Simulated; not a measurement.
## Run report: C₂H₆B (charge −1), nudged elastic band

The run: nudged elastic band of C₂H₆B, charge −1. Method and program: RKS revPBE-D4/def2-SVP.

It belongs to a series of runs on one base structure; here: band between the two ends.

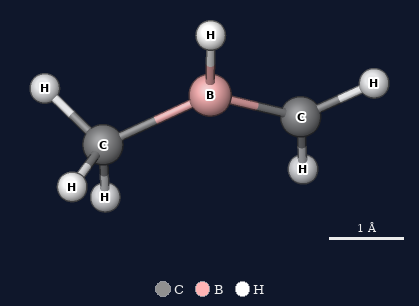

*The structure as given in the input (ball-and-stick view, seen at a tilt).*

Bond lengths as drawn: B–C 1.47 to 1.63 Å, B–H 1.26 Å and C–H 1.11 to 1.12 Å.

**Results in brief**

- outcome: converged
- highest image above the start: 2.056 eV
- highest image above the end: 2.056 eV
- hardware: 1 thread of AMD EPYC (Zen 5), 176 GiB of memory available, shared host
- wall time: 63 s
- peak memory: 0.14 GiB

Whether the highest image is a saddle point, and of what order, was not checked.

**Input**
```yaml
crystal:
  periodic: [false, false, false]
  atoms:
    - { symbol: C, position_ang: [-0.842705, 0.777787, -1.002146] }
    - { symbol: B, position_ang: [0.159776, 0.581856, 0.050935] }
    - { symbol: C, position_ang: [0.525834, -0.867561, 0.697815] }
    - { symbol: H, position_ang: [-1.436936, -0.054492, -1.445635] }
    - { symbol: H, position_ang: [-1.101101, 1.762121, -1.450713] }
    - { symbol: H, position_ang: [0.807045, 1.548622, 0.523084] }
    - { symbol: H, position_ang: [-0.068428, -1.702187, 0.253622] }
    - { symbol: H, position_ang: [1.604336, -1.140455, 0.569541] }
    - { symbol: H, position_ang: [0.352179, -0.905691, 1.803506] }
total_charge: -1
basis:
  gaussian: { orbitals: def2-SVP }
hamiltonian:
  xc: revpbe
  dispersion: d4
neb:
  order_check: false
  images: 9
  f_tol: 0.05
  max_iterations: 60
  final_atoms:
    - { symbol: C, position_ang: [-0.84293119, 0.77801441, -1.0022962] }
    - { symbol: B, position_ang: [0.1591157, 0.58135082, 0.05101279] }
    - { symbol: C, position_ang: [0.52575516, -0.86793052, 0.69789493] }
    - { symbol: H, position_ang: [-1.10007106, 1.76300182, -1.4499723] }
    - { symbol: H, position_ang: [-1.43700853, -0.05367205, -1.44719011] }
    - { symbol: H, position_ang: [0.80611028, 1.54797303, 0.5234766] }
    - { symbol: H, position_ang: [-0.0686371, -1.70290744, 0.2543201] }
    - { symbol: H, position_ang: [1.60434611, -1.14030677, 0.56896511] }
    - { symbol: H, position_ang: [0.35332063, -0.9055233, 1.8037981] }
  initial_path:
    images:
      - { positions_ang: [[-0.842705, 0.777787, -1.002146], [0.159776, 0.581856, 0.050935], [0.525834, -0.867561, 0.697815], [-1.436936, -0.054492, -1.445635], [-1.101101, 1.762121, -1.450713], [0.807045, 1.548622, 0.523084], [-0.068428, -1.702187, 0.253622], [1.604336, -1.140455, 0.569541], [0.352179, -0.905691, 1.803506]] }
      - { positions_ang: [[-0.84369995, 0.77490931, -0.99370343], [0.1414753, 0.58480721, 0.06667738], [0.5378851, -0.86707291, 0.68587103], [-1.53760417, 0.11464924, -1.32945619], [-0.99188907, 1.58594183, -1.56281611], [0.75027652, 1.54706094, 0.56887118], [-0.02296696, -1.69937608, 0.21433362], [1.6189875, -1.10550315, 0.56966342], [0.34753573, -0.93541639, 1.78056809]] }
      - { positions_ang: [[-0.84469491, 0.77203163, -0.98526086], [0.12317459, 0.58775842, 0.08241977], [0.54993621, -0.86658482, 0.67392706], [-1.63827234, 0.28379047, -1.21327738], [-0.88267714, 1.40976266, -1.67491922], [0.69350804, 1.54549989, 0.61465837], [0.02249409, -1.69656516, 0.17504523], [1.633639, -1.0705513, 0.56978585], [0.34289246, -0.96514178, 1.75763019]] }
      - { positions_ang: [[-0.84568986, 0.76915394, -0.97681829], [0.10487389, 0.59070963, 0.09816215], [0.56198731, -0.86609673, 0.66198308], [-1.73894051, 0.45293171, -1.09709858], [-0.77346521, 1.23358349, -1.78702233], [0.63673956, 1.54393883, 0.66044555], [0.06795513, -1.69375424, 0.13575685], [1.6482905, -1.03559945, 0.56990827], [0.3382492, -0.99486717, 1.73469228]] }
      - { positions_ang: [[-0.84668481, 0.76627625, -0.96837572], [0.08657318, 0.59366084, 0.11390453], [0.57403841, -0.86560864, 0.65003911], [-1.83960869, 0.62207295, -0.98091977], [-0.66425327, 1.05740432, -1.89912544], [0.57997108, 1.54237777, 0.70623274], [0.11341618, -1.69094333, 0.09646847], [1.66294199, -1.0006476, 0.5700307], [0.33360593, -1.02459256, 1.71175438]] }
      - { positions_ang: [[-0.84767976, 0.76339857, -0.95993315], [0.06827248, 0.59661205, 0.12964692], [0.58608952, -0.86512055, 0.63809514], [-1.94027686, 0.79121418, -0.86474096], [-0.55504134, 0.88122515, -2.01122855], [0.5232026, 1.54081671, 0.75201992], [0.15887722, -1.68813241, 0.05718009], [1.67759349, -0.96569575, 0.57015312], [0.32896266, -1.05431795, 1.68881647]] }
      - { positions_ang: [[-0.84673005, 0.76632174, -0.96840576], [0.08644112, 0.59355981, 0.11392009], [0.57402265, -0.86568254, 0.6500551], [-1.7722357, 0.98557171, -0.98178723], [-0.73143478, 0.69424571, -1.89842086], [0.57978413, 1.54224798, 0.70631126], [0.11337436, -1.69108741, 0.09660809], [1.66294402, -1.00061796, 0.56991552], [0.33383425, -1.02455902, 1.7118128]] }
      - { positions_ang: [[-0.84578033, 0.7692449, -0.97687837], [0.10460976, 0.59050756, 0.09819326], [0.56195578, -0.86624454, 0.66201505], [-1.60419454, 1.17992924, -1.0988335], [-0.90782822, 0.50726627, -1.78561317], [0.63636567, 1.54367924, 0.66060259], [0.06787149, -1.69404242, 0.13603609], [1.64829454, -1.03554016, 0.56967792], [0.33870585, -0.99480009, 1.73480912]] }
      - { positions_ang: [[-0.84483062, 0.77216807, -0.98535098], [0.12277841, 0.58745531, 0.08246644], [0.54988891, -0.86680653, 0.67397501], [-1.43615338, 1.37428676, -1.21587977], [-1.08422166, 0.32028683, -1.67280549], [0.69294721, 1.54511051, 0.61489393], [0.02236863, -1.69699743, 0.17546409], [1.63364506, -1.07046236, 0.56944031], [0.34357744, -0.96504116, 1.75780545]] }
      - { positions_ang: [[-0.8438809, 0.77509124, -0.99382359], [0.14094705, 0.58440306, 0.06673961], [0.53782204, -0.86736852, 0.68593497], [-1.26811222, 1.56864429, -1.33292604], [-1.26061509, 0.13330739, -1.5599978], [0.74952874, 1.54654177, 0.56918526], [-0.02313424, -1.69995244, 0.2148921], [1.61899559, -1.10538457, 0.56920271], [0.34844904, -0.93528223, 1.78080177]] }
      - { positions_ang: [[-0.84293119, 0.77801441, -1.0022962], [0.1591157, 0.58135082, 0.05101279], [0.52575516, -0.86793052, 0.69789493], [-1.10007106, 1.76300182, -1.4499723], [-1.43700853, -0.05367205, -1.44719011], [0.80611028, 1.54797303, 0.5234766], [-0.0686371, -1.70290744, 0.2543201], [1.60434611, -1.14030677, 0.56896511], [0.35332063, -0.9055233, 1.8037981]] }
```

Launched with:
```bash
dft run input.yaml --threads 1 --pin off --max-ram 2048MiB --backend cpu --events-out ev --progress --plain --runs-dir out
```

**The program's output**
```
Engine: dft, x86_64-unknown-linux-gnu
Functional definition: revPBE
  parameter kappa = 1.245
  parameter beta = 0.06672455060314922
  exchange = pbe_x(kappa = kappa, mu = beta*pi^2/3)
  correlation = pbe_c(beta = beta)
818 factors; their error is unknown
mean field evaluation 1: about -2839.4491 eV, gradient 4.4e1 eV
mean field evaluation 2: about -2827.4895 eV, gradient 7.3e1 eV
mean field evaluation 4: about -2844.8536 eV, gradient 5.8e0 eV
mean field evaluation 8: about -2844.9483 eV, gradient 8.0e-2 eV
mean field evaluation 16: about -2844.9219 eV, gradient 4.9e-5 eV
mean field -2844.92186638 eV, -104.5489502322 hartree, gradient 4.9e-5 eV, S^2 0.000000; 0 other end points of the search recorded, 0 dependent functions left out
the calculation of the forces begins
reference -2844.92190467 eV, -104.5489516393 hartree; 12, 12 occupied and 60, 60 virtual orbitals, 818 factors
818 factors; their error is unknown
mean field evaluation 32: about -2844.9219 eV, gradient 4.9e-5 eV
mean field -2844.92191692 eV, -104.5489520894 hartree, gradient 4.9e-5 eV, S^2 0.000000; 0 other end points of the search recorded, 0 dependent functions left out
[... from here on the field's lines of each further geometry are left out, up to the last ...]
NEB iter   1: max|band force component| = 1.631e1 eV/Å  barrier→ = 5.1686 eV  barrier← = 5.1686 eV  Δτ_max = 0.1950 Å  (345 SCF iters)
NEB iter   2: max|band force component| = 2.720e0 eV/Å  barrier→ = 2.4216 eV  barrier← = 2.4216 eV  Δτ_max = 0.1411 Å  (265 SCF iters)
NEB iter   3: max|band force component| = 1.314e0 eV/Å  barrier→ = 2.2958 eV  barrier← = 2.2958 eV  Δτ_max = 0.1950 Å  (269 SCF iters)
NEB iter   4: max|band force component| = 7.449e-1 eV/Å  barrier→ = 2.1513 eV  barrier← = 2.1513 eV  Δτ_max = 0.0684 Å  (277 SCF iters)
NEB iter   5: max|band force component| = 4.270e-1 eV/Å  barrier→ = 2.0949 eV  barrier← = 2.0949 eV  CI = image 5  Δτ_max = 0.0629 Å  (266 SCF iters)
NEB iter   6: max|band force component| = 2.087e-1 eV/Å  barrier→ = 2.0639 eV  barrier← = 2.0639 eV  CI = image 5  Δτ_max = 0.0322 Å  (266 SCF iters)
NEB iter   7: max|band force component| = 1.569e-1 eV/Å  barrier→ = 2.0575 eV  barrier← = 2.0575 eV  CI = image 5  Δτ_max = 0.0189 Å  (268 SCF iters)
NEB iter   8: max|band force component| = 1.029e-1 eV/Å  barrier→ = 2.0566 eV  barrier← = 2.0566 eV  CI = image 5  Δτ_max = 0.0083 Å  (264 SCF iters)
the calculation of the forces begins
reference -2844.88246230 eV, -104.5475021591 hartree; 12, 12 occupied and 60, 60 virtual orbitals, 818 factors
818 factors; their error is unknown
mean field evaluation 864: about -2842.8930 eV, gradient 1.4e-1 eV
mean field -2842.86820289 eV, -104.4734794910 hartree, gradient 2.0e-5 eV, S^2 0.000000; 2 other end points of the search recorded, 0 dependent functions left out
the calculation of the forces begins
reference -2842.86824394 eV, -104.4734809996 hartree; 12, 12 occupied and 60, 60 virtual orbitals, 818 factors
NEB iter   9: max|band force component| = 1.720e-2 eV/Å  barrier→ = 2.0557 eV  barrier← = 2.0557 eV  CI = image 5  Δτ_max = 0.0000 Å  (474 SCF iters)
```

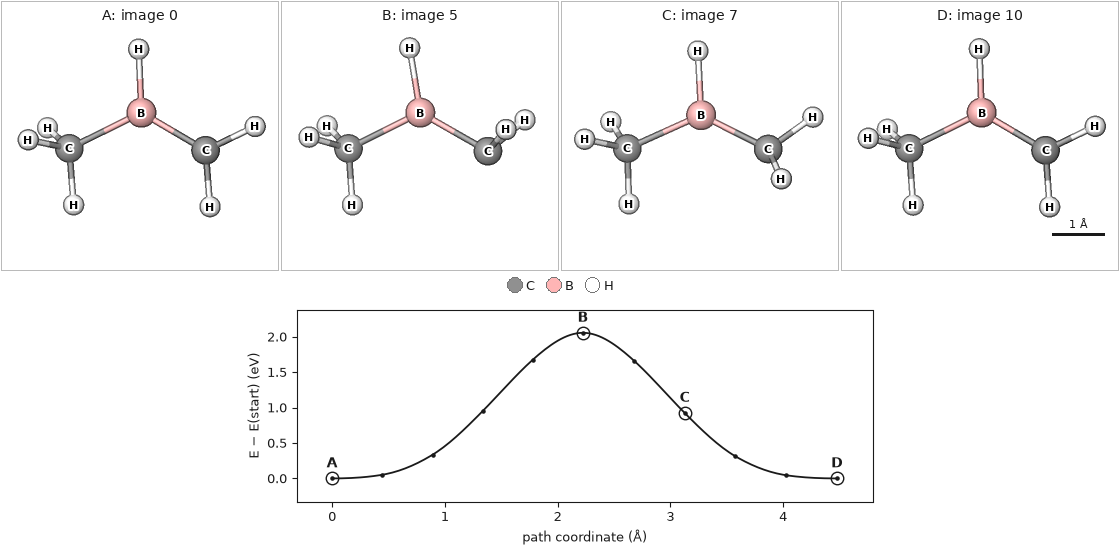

*Images of the last band (counted from 0; ball-and-stick, seen at a tilt) above the energy along the path; the line is a cubic interpolation that uses the forces.*

The highest image is number 5, 2.056 eV above the start and 2.056 eV above the end (the climbing image); start and end have the same energy. The path is 4.48 Å long. The band converged in 9 iterations.

```
Total energy: -2843.38007471 eV, -104.4922904332 hartree
Atom 0 at    -1.007695     0.422652    -1.185157 Å, force    -0.009051     0.003101    -0.010611 eV/Å
Atom 1 at    -0.031129     0.420483     0.003706 Å, force    -0.001094     0.014861     0.005729 eV/Å
Atom 2 at     0.609232    -0.911644     0.663937 Å, force    -0.005701    -0.017081    -0.000730 eV/Å
Atom 3 at    -1.837771     1.113035    -0.810997 Å, force     0.001256     0.004512    -0.002642 eV/Å
Atom 4 at    -0.530376     1.198573    -1.875603 Å, force    -0.004095    -0.002517    -0.006082 eV/Å
Atom 5 at     0.427650     1.437645     0.649340 Å, force     0.001466    -0.002798     0.004495 eV/Å
Atom 6 at     0.260920    -1.852999     0.182108 Å, force    -0.000811    -0.006289    -0.003181 eV/Å
Atom 7 at     1.725998    -0.871388     0.614072 Å, force     0.017187     0.004944     0.001645 eV/Å
Atom 8 at     0.383170    -0.956357     1.758602 Å, force     0.000843     0.001266     0.011379 eV/Å
Dipole moment:     0.507526    -0.249992     0.591064 e Å
this run last wrote the band of iteration 9 to [file]
```

**The last band as extended XYZ (Å, eV, eV/Å)**
```
9
Properties=species:S:1:pos:R:3:forces:R:3 image=0 energy=-2845.43573
C    -0.8427    0.7778   -1.0021   -0.0006   0.0025  -0.0001
B     0.1598    0.5819    0.0509   -0.0018   0.0015  -0.0017
C     0.5258   -0.8676    0.6978   -0.0002   0.0000   0.0008
H    -1.4369   -0.0545   -1.4456   -0.0004  -0.0015  -0.0006
H    -1.1011    1.7621   -1.4507    0.0025  -0.0010   0.0022
H     0.8070    1.5486    0.5231   -0.0009  -0.0017  -0.0008
H    -0.0684   -1.7022    0.2536   -0.0015  -0.0012  -0.0012
H     1.6043   -1.1405    0.5695    0.0017   0.0006   0.0007
H     0.3522   -0.9057    1.8035    0.0011   0.0007   0.0009
9
Properties=species:S:1:pos:R:3:forces:R:3 image=1 energy=-2845.38406
C    -0.8885    0.7869   -0.9999   -0.0015   0.0180   0.0338
B     0.1328    0.5362    0.0245    0.0465   0.0300  -0.0085
C     0.5308   -0.8865    0.7172   -0.0030   0.0129  -0.0128
H    -1.6526    0.0662   -1.3707    0.1443  -0.1332  -0.0681
H    -0.9845    1.7768   -1.4976   -0.1378   0.0513   0.0885
H     0.8503    1.4886    0.4164    0.0664   0.0209  -0.0277
H     0.1118   -1.7880    0.2084   -0.0796   0.0316   0.0071
H     1.6430   -1.0061    0.7011   -0.0076  -0.0798   0.0024
H     0.2568   -0.9741    1.8005   -0.0278   0.0484  -0.0148
9
Properties=species:S:1:pos:R:3:forces:R:3 image=2 energy=-2845.10166
C    -0.8928    0.7598   -1.0445   -0.0550   0.2420   0.2107
B     0.0778    0.4941    0.0298    0.1054   0.0760   0.0035
C     0.5315   -0.9040    0.7383   -0.0390   0.0207   0.0159
H    -1.8664    0.2695   -1.2515    0.2382  -0.5689  -0.3460
H    -0.7887    1.6984   -1.6298   -0.3177   0.3006   0.2176
H     0.7840    1.4522    0.4284    0.3248   0.0066  -0.2138
H     0.1994   -1.8329    0.2156   -0.1495   0.0306   0.0595
H     1.6494   -0.9103    0.6851   -0.0364  -0.1355   0.0361
H     0.3056   -1.0269    1.8286   -0.0710   0.0279   0.0165
9
Properties=species:S:1:pos:R:3:forces:R:3 image=3 energy=-2844.48465
C    -0.8781    0.6557   -1.1296    0.1058   0.5222   0.2615
B     0.0432    0.4608    0.0230    0.1630   0.0985   0.0342
C     0.5423   -0.9134    0.7334   -0.1069  -0.0036   0.0976
H    -1.9775    0.5395   -1.0737   -0.0936  -1.0223  -0.5181
H    -0.6507    1.5612   -1.7332   -0.3267   0.5809   0.2385
H     0.6825    1.4424    0.4885    0.5812  -0.0097  -0.3667
H     0.2304   -1.8484    0.2109   -0.1648   0.0080   0.1118
H     1.6598   -0.8767    0.6514   -0.1075  -0.1157   0.0310
H     0.3481   -1.0213    1.8293   -0.0505  -0.0582   0.1102
9
Properties=species:S:1:pos:R:3:forces:R:3 image=4 energy=-2843.75847
C    -0.9168    0.5194   -1.1923    0.2703   0.3295  -0.0066
B     0.0079    0.4357    0.0103    0.1410   0.0592   0.0171
C     0.5654   -0.9150    0.7081   -0.1517  -0.0267   0.1467
H    -1.9531    0.8363   -0.9126   -0.3772  -0.8598  -0.2834
H    -0.5673    1.3943   -1.8045   -0.1543   0.6107   0.2267
H     0.5642    1.4414    0.5593    0.5331   0.0111  -0.3500
H     0.2434   -1.8531    0.2001   -0.1206  -0.0068   0.0970
H     1.6835   -0.8693    0.6257   -0.1428  -0.0406  -0.0105
H     0.3728   -0.9898    1.8059    0.0022  -0.0767   0.1630
9
Properties=species:S:1:pos:R:3:forces:R:3 image=5 energy=-2843.38003
C    -1.0077    0.4227   -1.1852   -0.0091   0.0031  -0.0106
B    -0.0311    0.4205    0.0037   -0.0011   0.0149   0.0057
C     0.6092   -0.9116    0.6639   -0.0057  -0.0171  -0.0007
H    -1.8378    1.1130   -0.8110    0.0013   0.0045  -0.0026
H    -0.5304    1.1986   -1.8756   -0.0041  -0.0025  -0.0061
H     0.4276    1.4376    0.6493    0.0015  -0.0028   0.0045
H     0.2609   -1.8530    0.1821   -0.0008  -0.0063  -0.0032
H     1.7260   -0.8714    0.6141    0.0172   0.0049   0.0016
H     0.3832   -0.9564    1.7586    0.0008   0.0013   0.0114
9
Properties=species:S:1:pos:R:3:forces:R:3 image=6 energy=-2843.77187
C    -1.0453    0.5182   -1.0816   -0.0513   0.3358   0.2606
B    -0.0100    0.4370    0.0264   -0.0163   0.0531   0.1562
C     0.6348   -0.9125    0.6495    0.1742  -0.0128  -0.1260
H    -1.7341    1.3677   -0.8261    0.2378   0.6198  -0.0971
H    -0.6025    0.8623   -2.0504   -0.2046  -0.8720  -0.4421
H     0.4060    1.4383    0.6935   -0.4371  -0.0123   0.4721
H     0.1946   -1.8516    0.2422    0.1151   0.0028  -0.1067
H     1.7494   -0.9641    0.5987    0.1703  -0.0747   0.0256
H     0.4071   -0.8954    1.7478    0.0118  -0.0397  -0.1426
9
Properties=species:S:1:pos:R:3:forces:R:3 image=7 energy=-2844.51074
C    -0.9907    0.6607   -1.0285    0.2761   0.5159   0.1098
B     0.0254    0.4643    0.0401    0.0066   0.1003   0.1668
C     0.6340   -0.9135    0.6540    0.1145  -0.0048  -0.0915
H    -1.5944    1.5871   -0.9146    0.2963   0.5539  -0.3041
H    -0.7983    0.4951   -2.1062   -0.5403  -1.0046  -0.1204
H     0.4277    1.4517    0.7116   -0.4376   0.0168   0.5234
H     0.1093   -1.8397    0.3203    0.1290   0.0029  -0.1514
H     1.7380   -1.0676    0.5663    0.1164  -0.0615  -0.0341
H     0.4491   -0.8381    1.7569    0.0389  -0.1189  -0.0985
9
Properties=species:S:1:pos:R:3:forces:R:3 image=8 energy=-2845.12381
C    -0.8933    0.7602   -1.0425    0.2302   0.2051  -0.0497
B     0.0616    0.4993    0.0466   -0.0039   0.0825   0.0938
C     0.6101   -0.9071    0.6680    0.0200   0.0160  -0.0352
H    -1.4002    1.7482   -1.0811    0.2635   0.2356  -0.3084
H    -1.0635    0.1891   -1.9788   -0.4004  -0.4904   0.2479
H     0.4735    1.4815    0.7103   -0.2296   0.0505   0.2857
H     0.0200   -1.8109    0.3826    0.0711   0.0111  -0.1430
H     1.6933   -1.1498    0.5176    0.0243   0.0255  -0.0690
H     0.4986   -0.8104    1.7773    0.0248  -0.1360  -0.0221
9
Properties=species:S:1:pos:R:3:forces:R:3 image=9 energy=-2845.39102
C    -0.8415    0.7787   -1.0416    0.0340   0.0126   0.0057
B     0.0917    0.5467    0.0675   -0.0043   0.0322   0.0359
C     0.5624   -0.8877    0.6872   -0.0113   0.0129  -0.0034
H    -1.1853    1.8000   -1.3160    0.0871   0.0195  -0.1226
H    -1.2819    0.0045   -1.7101   -0.0835  -0.0949   0.1379
H     0.5827    1.5309    0.6721   -0.0194   0.0294   0.0500
H    -0.0642   -1.7566    0.3716    0.0143   0.0150  -0.0769
H     1.6254   -1.1646    0.4652   -0.0049   0.0456  -0.0291
H     0.5107   -0.8520    1.8041   -0.0119  -0.0725   0.0025
9
Properties=species:S:1:pos:R:3:forces:R:3 image=10 energy=-2845.43573
C    -0.8429    0.7780   -1.0023    0.0007  -0.0003   0.0002
B     0.1591    0.5814    0.0510   -0.0007  -0.0001  -0.0009
C     0.5258   -0.8679    0.6979   -0.0002  -0.0001  -0.0007
H    -1.1001    1.7630   -1.4500    0.0001  -0.0003   0.0000
H    -1.4370   -0.0537   -1.4472   -0.0003   0.0002   0.0003
H     0.8061    1.5480    0.5235    0.0003   0.0006   0.0005
H    -0.0686   -1.7029    0.2543    0.0004   0.0003   0.0008
H     1.6043   -1.1403    0.5690    0.0004   0.0000  -0.0004
H     0.3533   -0.9055    1.8038   -0.0007  -0.0004   0.0002
```
